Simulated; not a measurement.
Single-point calculation, with input and output: GaPH

System: GaPH (slab, 3 atoms in the cell).
Method: DFT PBE+D3(BJ), scalar-relativistic, plane waves, PAW, PAW set soft_1, spin-polarised.

Figures and captions count atoms from 1; the log counts them from 0 in places.

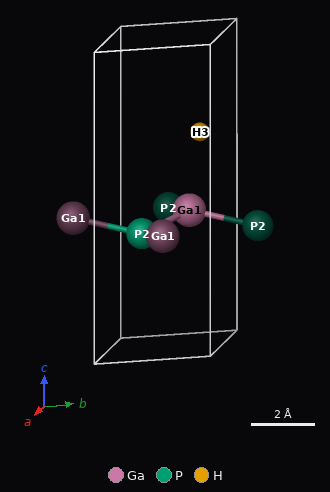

The input geometry (ball-and-stick view of the cell of the calculation, with the vacuum cut short, seen slightly off an axis; neighbours outside the cell are drawn fainter; atoms are numbered from 1 in the order of the input).

## The input
```yaml
crystal:
  lattice:
    - [3.881207887, 0.0, 0.0]
    - [-1.9406039435, 3.3612246275, 0.0]
    - [0.0, 0.0, 17.4968054408]
  atoms:
    - { symbol: Ga, position: [0.3333333333, 0.6666666667, 0.2512918976] }
    - { symbol: P, position: [0.6666666667, 0.3333333333, 0.228613161] }
    - { symbol: H, position: [0.6666666667, 0.8333333333, 0.4113211103], spin: 1.0 }
basis:
  ecutwfc: 420
kpoints:
  mp_grid: { grid: [9, 9, 1] }
hamiltonian:
  xc: pbe
  pseudopotentials: { kind: paw, paw: { folder: soft_1 } }
  dispersion: d3bj
scf:
  occupations: { method: gaussian, width: 0.05 }
output:
  forces: true
  eigenvalues: true
  populations: true
  write_density: true
  write_potential: true
  elf: true
  volumetric_format: npy
magnetization:
  spin_polarized: true
efield:
  axis: 3
  dipole_correction: true
  ramp_width: 0.04
```

Run on 1 thread of Intel Xeon @ 2.50GHz (Skylake/Cascade Lake), 32 GiB of memory available, shared host.

Command:
```bash
dft run input.yaml --threads 1 --pin off --max-ram 3072MiB --backend cpu --events-out ev --progress --plain --runs-dir out
```

## Log
```
Engine: dft, x86_64-unknown-linux-gnu
Pseudopotentials: kind: paw
Pseudopotential: Ga, paw, valence charge 13, recommended cutoff 420 eV (normal), [file]
Pseudopotential: P, paw, valence charge 5, recommended cutoff 420 eV (normal), [file]
Pseudopotential: H, paw, valence charge 1, recommended cutoff 420 eV (normal), [file]
Functional definition: PBE
  parameter kappa = 0.804
  parameter beta = 0.06672455060314922
  exchange = pbe_x(kappa = kappa, mu = beta*pi^2/3)
  correlation = pbe_c(beta = beta)
Crystal: 3 atoms, lattice volume = 228.257 Å³
Basis set: ecut = 420 eV, 4487 PW (Γ), exchange–correlation on 54×54×240 points (8 copies of the dense FFT grid, shifted against one another)
Bands: 14, of which v1, the nominal top of the filled ones, is band 10 counted from 1 (9 counted from 0)
Symmetry: 2 space group operations
k-points: 25 of 81 (time reversal used)
Non-local potential: Ga, projectors of the file, l = 0: 2, l = 1: 2, l = 2: 3, l = 3: 1
Non-local potential: P, projectors of the file, l = 0: 2, l = 1: 2, l = 2: 1
Non-local potential: H, projectors of the file, l = 0: 2, l = 1: 1
PAW form: soft (Blöchl's): semilocal exchange-correlation on the pseudo side does not see the compensation charge
PAW one-centre angular grid: Ga, 590 points (default); XC on 64 Gauss nodes
PAW one-centre angular grid: P, 110 points (default); XC on 64 Gauss nodes
PAW one-centre angular grid: H, 110 points (default); XC on 64 Gauss nodes
Starting moments: Σ|m| = 1 μB on 1 of 3 sites
Initial wavefunctions: pseudopotential atomic-orbital guess
Functional: x = pbe(κ = 0.804, μ = 0.2195149727645171), c = pbe(β = 0.06672455060314922)
SCF iter   1: F=—  HF=-4553.084911 eV  |F-HF|=—  |Δ(HF+E_count)|=         —  Δρ=1.13e-2 (↑1.13e-2 ↓1.06e-2)  dr2=1.74e0  dr2_m=5.55e-3  M=1.000 μB ∫|m|=1.006 μB  β_m=1.00  ethr=3.10e-3  p=-0.000 e·Å  D=-1.27e-6 V/Å  ΔV_dip=0.00 eV  dr2_dipole=4.78e-2  V_vac-E_F(+/−)=6.09/6.09 eV  ⟨swp⟩=9.1  Hψ=5809  notcnv=0
efield: sawtooth ramp at fractional position 0.8000 (placed from the atoms, in the widest stretch of the axis that holds none; the zero of the levels goes with the place), width 0.0400; the density the first Hamiltonian is built on has a dipole p = -0.000 e·Å; the dipole correction subtracts the counter field D = -1.27e-6 V/Å, which shifts the + side's vacuum level by +0.00 eV against the − side's; the planar-averaged density in the ramp window peaks in size at 2.1e-6 e/Å³
preconditioner: auto → none  [insulator: Δε(μ)=1.879 eV  Ē_g=13.894 eV  σ=0.050 eV  W_gap=1.00  n_scr=10 (ndim 8)  ℏωp=10.7 eV  f_vac=0.630  D(μ)=0.00/eV (n_scr^D=0)  ε∞_Penn≈1.6]
SCF iter   2: F=—  HF=-4552.685431 eV  |F-HF|=—  |Δ(HF+E_count)|=   3.99e-1  Δρ=6.37e-3 (↑6.37e-3 ↓6.00e-3)  dr2=3.18e-1  dr2_m=2.27e-3  M=1.000 μB ∫|m|=1.021 μB  β_m=1.00  ethr=3.10e-3  p=0.104 e·Å  D=8.26e-2 V/Å  ΔV_dip=-1.44 eV  dr2_dipole=1.63e-2  V_vac-E_F(+/−)=4.48/5.92 eV  ⟨swp⟩=3.4  Hψ=1817  notcnv=0  defer=25  κ⁻¹=1.0e0(r=1)
SCF iter   3: F=—  HF=-4552.643481 eV  |F-HF|=—  |Δ(HF+E_count)|=   4.19e-2  Δρ=4.25e-3 (↑4.25e-3 ↓3.96e-3)  dr2=1.00e-1  dr2_m=9.04e-4  M=1.000 μB ∫|m|=1.028 μB  β_m=1.00  ethr=1.67e-3  p=0.042 e·Å  D=3.36e-2 V/Å  ΔV_dip=-0.59 eV  dr2_dipole=8.72e-4  V_vac-E_F(+/−)=4.62/5.21 eV  ⟨swp⟩=2.9  Hψ=1376  notcnv=0  defer=25  κ⁻¹=1.1e-1(r=2)
SCF iter   4: F=—  HF=-4552.637889 eV  |F-HF|=—  |Δ(HF+E_count)|=   5.59e-3  Δρ=2.13e-3 (↑2.13e-3 ↓2.03e-3)  dr2=2.05e-2  dr2_m=2.01e-4  M=1.000 μB ∫|m|=1.033 μB  β_m=1.00  ethr=5.27e-4  p=0.050 e·Å  D=3.93e-2 V/Å  ΔV_dip=-0.69 eV  dr2_dipole=2.65e-5  V_vac-E_F(+/−)=4.35/5.03 eV  ⟨swp⟩=2.8  Hψ=1047  notcnv=0  defer=25  κ⁻¹=6.1e-3(r=3)
SCF iter   5: F=—  HF=-4552.638462 eV  |F-HF|=—  |Δ(HF+E_count)|=   5.73e-4  Δρ=2.90e-4 (↑2.90e-4 ↓2.73e-4)  dr2=3.79e-4  dr2_m=3.60e-6  M=1.000 μB ∫|m|=1.036 μB  β_m=1.20  ethr=1.08e-4  p=0.046 e·Å  D=3.63e-2 V/Å  ΔV_dip=-0.64 eV  dr2_dipole=5.11e-8  V_vac-E_F(+/−)=4.34/4.97 eV  ⟨swp⟩=2.6  Hψ=1202  notcnv=0  defer=25
Mixer restart at iter 5: flushing history
spin-set hold released at iteration 5 (site moments contracting): the magnetisation degrees of freedom join the quasi-Newton model from the next iteration; the mixer history was flushed
SCF iter   6: F=—  HF=-4552.639063 eV  |F-HF|=—  |Δ(HF+E_count)|=   6.01e-4  Δρ=2.29e-4 (↑2.29e-4 ↓2.28e-4)  dr2=2.01e-4  dr2_m=2.62e-7  M=1.000 μB ∫|m|=1.037 μB  β_m=1.20  ethr=1.99e-6  p=0.046 e·Å  D=3.62e-2 V/Å  ΔV_dip=-0.63 eV  dr2_dipole=1.52e-6  V_vac-E_F(+/−)=4.34/4.98 eV  ⟨swp⟩=2.3  Hψ=1170  notcnv=0  defer=25  κ⁻¹=1.0e0(r=1)
density mixer auto → broyden: gapped, with few screened modes (density of states about μ 0.07 of a free-electron gas's, 10 screened modes)
SCF iter   7: F=—  HF=-4552.639528 eV  |F-HF|=—  |Δ(HF+E_count)|=   4.65e-4  Δρ=1.21e-4 (↑1.21e-4 ↓1.20e-4)  dr2=5.31e-5  dr2_m=5.83e-8  M=1.000 μB ∫|m|=1.037 μB  β_m=1.20  ethr=1.06e-6  p=0.045 e·Å  D=3.54e-2 V/Å  ΔV_dip=-0.62 eV  dr2_dipole=1.63e-7  V_vac-E_F(+/−)=4.36/4.98 eV  ⟨swp⟩=2.2  Hψ=887  notcnv=0  defer=25  κ⁻¹=4.4e-1(r=2)
SCF iter   8: F=—  HF=-4552.639630 eV  |F-HF|=—  |Δ(HF+E_count)|=   1.02e-4  Δρ=3.42e-5 (↑3.25e-5 ↓3.42e-5)  dr2=5.11e-6  dr2_m=4.02e-8  M=1.000 μB ∫|m|=1.037 μB  β_m=1.20  ethr=2.80e-7  p=0.045 e·Å  D=3.54e-2 V/Å  ΔV_dip=-0.62 eV  dr2_dipole=7.08e-8  V_vac-E_F(+/−)=4.37/4.99 eV  ⟨swp⟩=2.1  Hψ=944  notcnv=0  defer=25  κ⁻¹=1.0e-1(r=3)
SCF iter   9: F=—  HF=-4552.639633 eV  |F-HF|=—  |Δ(HF+E_count)|=   2.89e-6  Δρ=1.19e-5 (↑1.15e-5 ↓1.19e-5)  dr2=8.58e-7  dr2_m=1.17e-9  M=1.000 μB ∫|m|=1.037 μB  β_m=1.20  ethr=2.69e-8  p=0.044 e·Å  D=3.53e-2 V/Å  ΔV_dip=-0.62 eV  dr2_dipole=3.09e-9  V_vac-E_F(+/−)=4.37/4.99 eV  ⟨swp⟩=2.6  Hψ=1157  notcnv=0  defer=25  κ⁻¹=5.7e-3(r=4)
SCF iter  10: F=—  HF=-4552.639634 eV  |F-HF|=—  |Δ(HF+E_count)|=   6.49e-7  Δρ=3.11e-6 (↑2.40e-6 ↓3.11e-6)  dr2=6.09e-8  dr2_m=2.50e-9  M=1.000 μB ∫|m|=1.037 μB  β_m=1.20  ethr=5.26e-10  p=0.045 e·Å  D=3.53e-2 V/Å  ΔV_dip=-0.62 eV  dr2_dipole=2.88e-9  V_vac-E_F(+/−)=4.37/4.99 eV  ⟨swp⟩=12.5  Hψ=6134  notcnv=0  κ⁻¹=4.6e-4(r=5)
iter 11 met the thresholds in force, and the SCF goes on: an eigenvalue changes by 2.48 meV, over its tolerance of 0.50 meV (output.eigenvalues, Limitations)
SCF iter  11: F=-4552.639634 eV  HF=-4552.639634 eV  |F-HF|=1.88e-8  |Δ(HF+E_count)|=   5.25e-8  Δρ=1.30e-6 (↑1.24e-6 ↓1.30e-6)  dr2=1.06e-8  dr2_m=1.03e-10  M=1.000 μB ∫|m|=1.037 μB  β_m=1.20  ethr=3.21e-10  p=0.045 e·Å  D=3.53e-2 V/Å  ΔV_dip=-0.62 eV  dr2_dipole=5.28e-10  V_vac-E_F(+/−)=4.37/4.99 eV  ⟨swp⟩=10.1  Hψ=4810  notcnv=0  κ⁻¹=6.7e-5(r=6)
SCF iter  12: F=-4552.639634 eV  HF=-4552.639634 eV  |F-HF|=3.60e-9  |Δ(HF+E_count)|=   1.98e-8  Δρ=5.29e-7 (↑5.19e-7 ↓5.29e-7)  dr2=1.48e-9  dr2_m=2.89e-11  M=1.000 μB ∫|m|=1.037 μB  ethr=5.56e-11  p=0.045 e·Å  D=3.53e-2 V/Å  ΔV_dip=-0.62 eV  dr2_dipole=9.20e-13  V_vac-E_F(+/−)=4.37/4.99 eV  ⟨swp⟩=7.0  Hψ=4189  notcnv=0
SCF 1 converged in 12 iterations: F = -4552.639634 eV  dr2 = 1.48e-9
  greatest PAW one-centre occupation: 0.995 electrons in one spin orbital (limit 2), on the Ga atom at site 0 (counted from 0), in its partial waves of l = 2
```

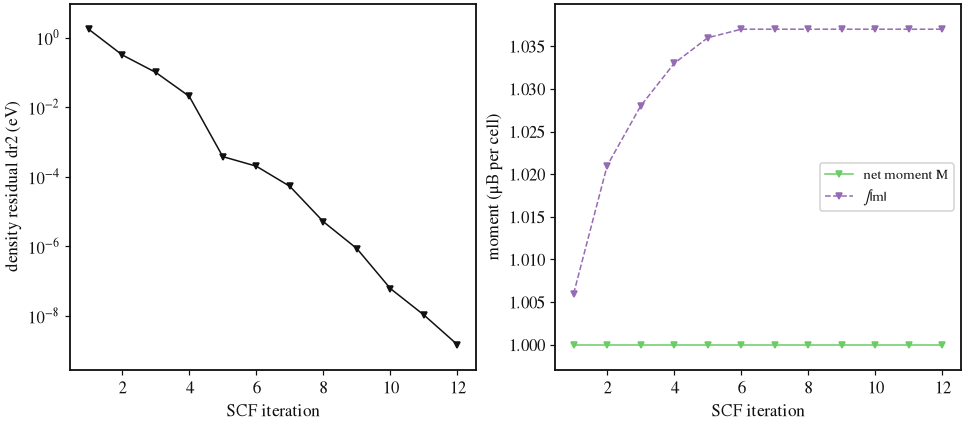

Convergence of the self-consistent field: density residual dr2 and magnetic moment against the SCF iteration. The residual falls at every step. The net moment stays at 1.0 μB per cell.

```
WARN: The output density's exchange-correlation potential varies sharply where the density is thin. Do not read a vacuum level from v_tot or v_xc, or from such a field of the output density. On a cell that repeats whose density bears no net charge and no dipole along the vacuum's axis use v_es (v_loc + v_h of the components); under efield.dipole_correction with no amplitude use v_es + v_field, which holds any external_charges[].barrier, or the levels of the report's work_function block, which leave it out; under a non-zero efield.amplitude the vacuum is tilted and has no level; on a cell that repeats and bears such a dipole with no correction it is tilted too, and efield.dipole_correction with no amplitude gives each side of its ramp a level where efield: is served; in a cell that repeats whose density bears a net charge (total_charge, or a fill off its count) it is curved and has none; of a slab under crystal.periodic whose density bears no net charge use v_es, which has a level on each side, short of where the two are joined; of another it falls or rises all the way out and has none; of a slab beside external_charges read slab_vacuum_level instead, which it has where they leave it neutral. The grid or the basis barely resolves most such structure, and the values can differ between equally converged runs; as a rule a tighter scf.convergence.dr2_threshold does not remove it. Where the density itself ripples (under the LDA too) a higher basis.ecutwfc lessens it. The files hold the spikes' plane waves up to the density's cutoff. Files: v_tot_of_output_density and the like, and their columns of v_z.tsv (output.write_potential); v_xc_of_output_density and the like, and their columns of v_comp_z.tsv (output.write_potential_components). Measured: with its Gaussian average of σ = 0.25 Å subtracted twice, the exchange-correlation potential is over 0.1 eV at 705 of the grid points where the equally averaged density (valence and model cores) is under 1e-3 e/Å³, and 0.779 eV at the most among them, at an averaged density of 8.0e-4 e/Å³. The input density's (outcome.potential() and, of a run that writes arrays, v_tot and v_xc) is over 0.1 eV, so measured, at 684 points of its own thin density, 0.778 eV at the most. See output.write_potential in the manual, Limitations
this state was not tested for a lower state beside it, because the mixer in use, unlike msr1, does not test its closes by its own steps (another_mixer; see scf.mixing.algorithm and scf.lower_state_search)
SCF converged after 12 iterations
an eigenvalue changed by more than its tolerance at an iteration that met the thresholds in force, so the SCF went on 1 time: the last check found none over its tolerance
Magnetization: 1.0000 μB (10.0000 up, 9.0000 down)
Absolute magnetization: 1.0375 μB (∫|ρ↑−ρ↓|, with the PAW one-centre terms)
Spin contamination: 0.0028 ħ² per cell (⟨S²⟩ above its minimum at these occupations)
Per-site moments (μB) at R_I (Å): [(-0.002689398889135987, 0.9387173942174197), (0.03603750324544803, 0.9387173942174197), (0.8412736107720408, 1.2440356171935671)]
Free energy (F): -4552.639634 eV
Harris-Foulkes:  -4552.639634 eV  (|F-HF|=3.60e-9)
Internal energy: -4552.639634 eV  (E = F + TS)
E sigma→0 (E₀):  -4552.639634 eV
Fermi energy:    -2.363409 eV
Dipole field:    D = 0.035294 V/Å  (p = 0.044520 e·Å, saw-weighted, corrected)
Work function:   Φ+ = 4.3693 eV   Φ− = 4.9868 eV
Levels:          The Fermi level and band energies are counted from a zero that moves with the ramp; work functions are not
--- Per-component energies (eV) ---
  E_band       = -240.545437
  E_kinetic    = 190.339918
  E_local      = -7002.361365  (includes V_loc(G=0)·N_el)
  E_nonlocal   = -60.627269
  E_hartree    = 3584.929511
  E_xc         = -142.956429
  E_vxc        = -125.406224  (∫ρ·V_xc dr)
  E_paw        = -2548.957601  (= ΣΔE_a)
  E_vpaw       = -413.127610  (= ΣTr[D̂ρ^β])
  E_aug_tail   = -0.000968  (compensation charges beyond the density's cutoff)
  E_efield     = 0.000786  (sawtooth field / dipole correction)
  E_vefield    = 0.778536  (∫n·V_field dr)
  E_ewald      = 1427.302829
  E_disp       = -0.309046  (pairwise vdW)
  E_smearing   = -0.000000  (= −TS)
  E_closure    = 0.000000  (closes the sum)
  Σ components = -4552.639634   (vs F -4552.639634, Δ=0.00e0)
--- Forces (eV/Å), atoms counted from 1 ---
  atom   1  Ga     0.02613903     0.01509138     0.12610259
  atom   2  P      0.00175615     0.00101392    -0.01588270
  atom   3  H     -0.02789640    -0.01610599    -0.11022976
  max |Σ_I F_I| component: 9.87e-6 eV/Å
--- Band table (eV; the first three rows and the last of 50) ---
  k-point 0 ↑: bands = ["-17.6127", "-17.4858", "-17.4844", "-17.4217", "-17.4204", "-14.1515", "-6.5134", "-4.8613", "-3.5521", "-3.5501", "-1.3290", "1.4466", "1.7111", "1.7740"]
  k-point 1 ↑: bands = ["-17.6064", "-17.4884", "-17.4801", "-17.4228", "-17.4197", "-14.0247", "-6.4452", "-4.9022", "-4.5172", "-3.7865", "-0.4776", "1.5070", "1.7873", "1.9259"]
  k-point 2 ↑: bands = ["-17.5935", "-17.4938", "-17.4702", "-17.4276", "-17.4141", "-13.6540", "-6.6767", "-5.9492", "-4.4429", "-4.2698", "-0.2058", "1.3955", "2.2433", "2.4629"]
  k-point 24 ↓: bands = ["-17.5764", "-17.4963", "-17.4618", "-17.4357", "-17.3959", "-12.3294", "-9.2546", "-5.5457", "-3.4781", "-1.0556", "0.0189", "0.3754", "3.9965", "4.2130"]
--- Löwdin populations: 3 sites ---
  site symbol       q [e]    m [muB]
     0     Ga     12.8069    -0.0284
     1      P      5.1356     0.0798
     2      H      0.9833     0.9462
  spilling = 0.003906 (of n_electrons = 19.000000)
```

## File populations.tsv
```
# site	symbol	l	j	q_up	q_dn
# orbitals = lowdin
# n_electrons = 19.000000
# spilling = 0.003906
0	Ga	0_4S	-	0.543134	0.548500
0	Ga	1_4P	-	0.851830	0.875167
0	Ga	2_3D	-	4.994279	4.993985
1	P	0_3S	-	0.682811	0.681227
1	P	1_3P	-	1.924900	1.846671
2	H	0_1S	-	0.964735	0.018547
```

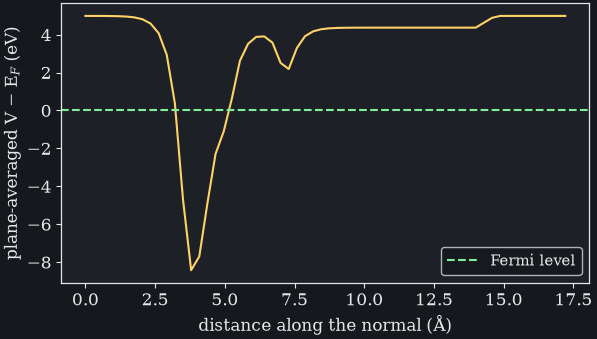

Plane average of the electrostatic potential energy of an electron across the cell, from the Fermi level. The vacuum level lies 4.37 eV above the Fermi level on the upper side and 4.99 eV on the lower.

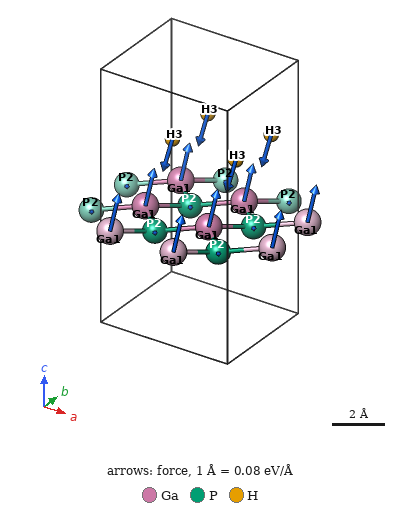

Forces on the atoms as blue arrows (ball-and-stick view of the 2 × 2 repeat of the cell, with the vacuum cut short, seen slightly off an axis; neighbours outside the cell are drawn fainter; atoms are numbered from 1 in the order of the input). The largest act on Ga1 (0.13 eV/Å); H3 (0.11 eV/Å). The geometry is not a stationary point of this energy.

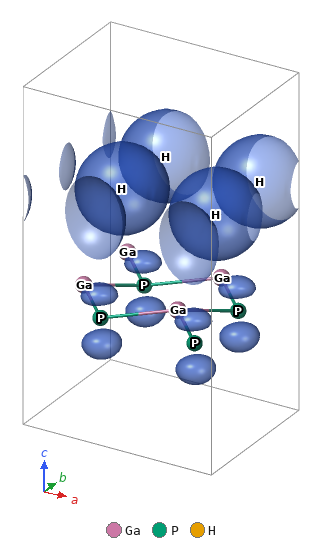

Isosurface of the spin density at +0.015 e/Å³ (blue), seen slightly off an axis. Sticks mark near contacts. The spin density sits on H: +0.8 μB in one cell of 3 atoms: a single local moment. The cell of the calculation (3 atoms) carries 1.0 μB net. The fields are those of the smooth PAW valence density.

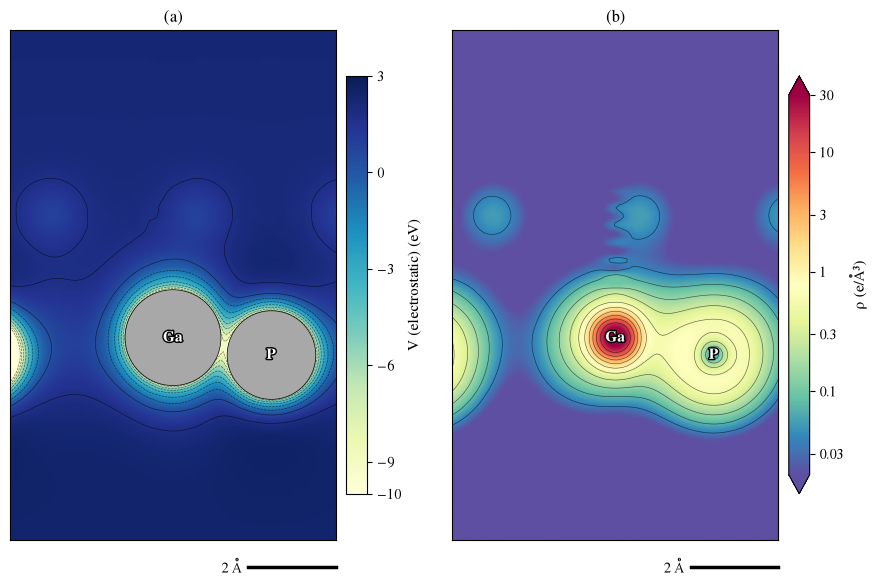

(a) electrostatic potential energy of an electron; (b) valence pseudo-density on the (110) plane of the calculation cell, a cut from vacuum to vacuum. Grey discs, where drawn, cover atomic cores. Ga–P (2.28 Å): ρ is about 0.62 e/Å³ halfway. The density dies away to nearly zero in the vacuum.

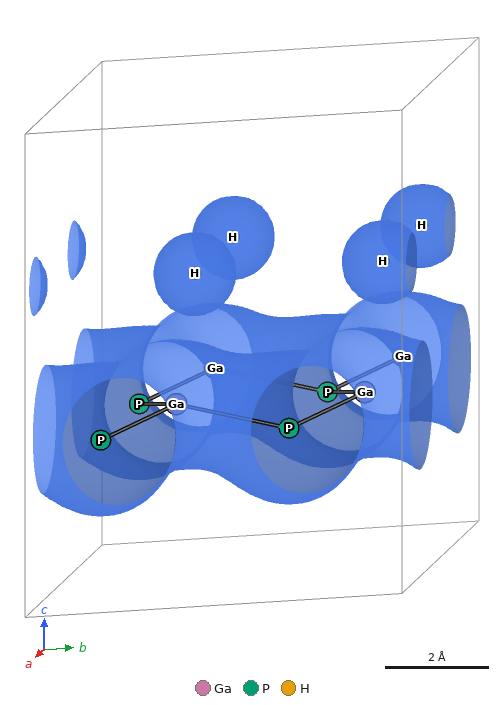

Isosurface of the valence pseudo-density at 0.1 e/Å³ (blue), seen slightly off an axis. Sticks mark near contacts. At this value the density is joined into sheets; it holds about 90 % of the electrons treated as valence (semicore included). It is pinched off along the Ga–H (3.02 Å) contacts. On the grid the lowest density along these lines, outside the cores, is 0.6 e/Å³ (Ga–P, 2.28 Å) and 0.05 e/Å³ (Ga–H, 3.02 Å).

## Results in brief

```json
{"quantity": "outcome", "value": "converged"}
{"quantity": "electrons treated", "value": "19"}
{"quantity": "free energy", "value": "−4552.6396 eV"}
{"quantity": "work function, top face", "value": "4.37 eV"}
{"quantity": "work function, bottom face", "value": "4.99 eV"}
{"quantity": "Fermi energy", "value": "−2.363 eV"}
{"quantity": "gap on the k-point mesh", "value": "1.42 eV"}
{"quantity": "net moment of the cell", "value": "1.00 μB"}
{"quantity": "integrated absolute moment", "value": "1.04 μB"}
{"quantity": "work function (upper face)", "value": "4.37 eV"}
{"quantity": "largest force (length of the vector)", "value": "0.130 eV/Å"}
{"quantity": "wall time", "value": "34 s"}
{"quantity": "peak memory", "value": "0.51 GiB"}
```

The program warns: the state was not tested for a lower one; the exchange-correlation potential is rough where the density is thin.
